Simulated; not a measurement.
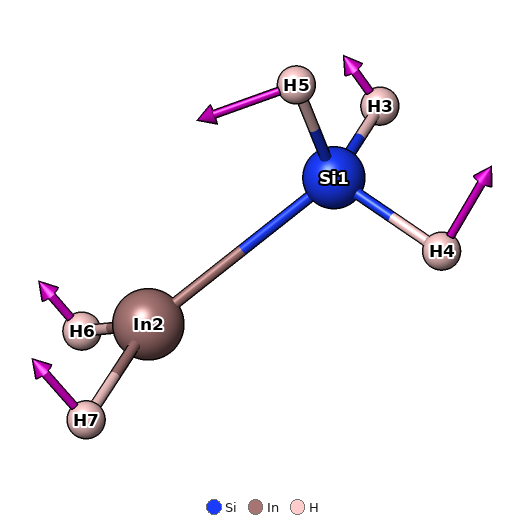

The arrows show one normal mode. Harmonic vibrations computed with RKS PBE0-D4/def2-TZVP, core potentials on In at a stationary point of the same level.

**What kind of motion is it?**

Mostly H–Si–In bending.

**Estimate its harmonic wavenumber.**

364 cm⁻¹; it is mode 4 of 15 counted from the lowest.

Run time: the PBE0-D4/def2-TZVP vibrational analysis behind this (7 atoms in its input) took 37 s (wall time) on 2 threads (processor not recorded). The program was a development build.
